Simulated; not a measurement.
## Electronic structure of SiGeN2 (slab) in real space

```
Si Ge N
1.0
     3.92065    0.00000    0.00000
    -1.96033    3.39538    0.00000
     0.00000    0.00000   17.18801
Si Ge N
1 1 2
Direct
  0.33333 0.66667 0.26693
  0.66667 0.33333 0.23272
  0.33333 0.16667 0.46147
  0.33333 0.16667 0.52562
```

A point of a scan over the structure, not its minimum; PAW files of the earlier set (soft_1).

Method: DFT PBE+D3(BJ), scalar-relativistic, plane waves, PAW.

In a PAW calculation such maps are meaningful between the atoms, not at the nuclei.

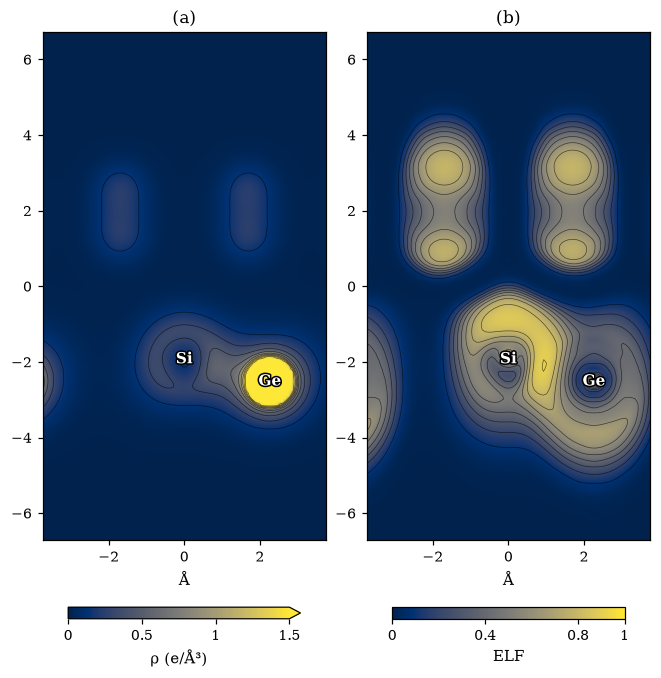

Figure 1. (a) valence charge density (pseudo); (b) electron localisation function on the (110) plane of the calculation cell, a cut from vacuum to vacuum.

Q: What do the fields say about this system?

A: The section cuts through Si and Ge sites. Si–Ge (2.34 Å): ρ is about 0.58 e/Å³ halfway; the ELF peaks at about 0.90 between the atoms, as expected for a covalent bond. The density dies away to nearly zero in the vacuum. The ELF also peaks beside N, away from the bonds: lone-pair regions. The features right at Ge lie inside the PAW spheres, where the map follows smoothed inner orbitals and isn't to be read closely.

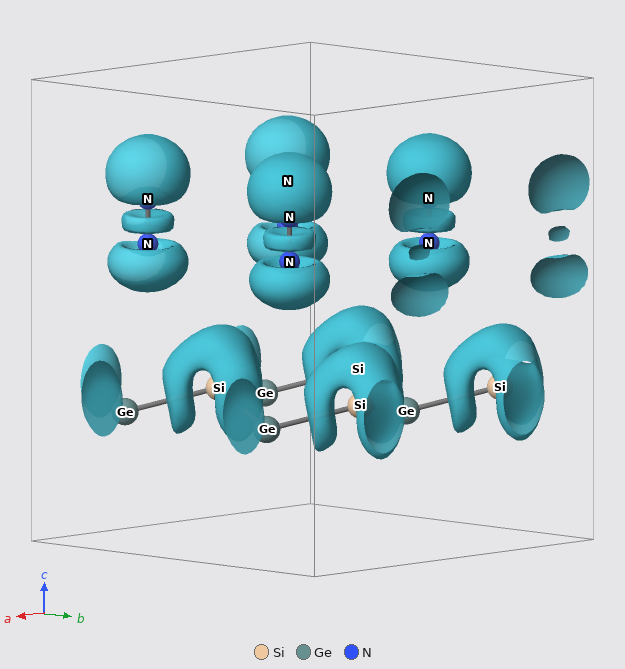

Figure 2. Isosurface of the electron localisation function at 0.75 (cyan), seen at an oblique angle. Core shells and regions of very low density are left out. Sticks mark near contacts.

Q: Where are the electrons localised?

A: The surface consists of one region between bonded N–N atoms (shared pairs), one region on Si in which the atom's valence shell and bonds are merged and two lobes on N, pointing away from the bonds (lone pairs), counted in one cell of 4 atoms. Counts are for one cell; the picture repeats the cell along the surface. Along the contacts the grid gives the following. N–N (1.10 Å): the ELF peaks at about 0.85 between the atoms (inside overlapping PAW spheres, so only a guide) (a short, multiple covalent bond).

Run time: the PBE+D3(BJ) relaxation behind this (4 atoms in its input) needed 1.9 min of wall time on one thread of Arm Neoverse V1, with a peak memory of 0.44 GiB. Launch command: `dft run input.yaml --threads 1 --pin off --max-ram 3072MiB --backend cpu --events-out ev --progress --plain --runs-dir out`. The host was shared, so the time is rough. The program was a development build.
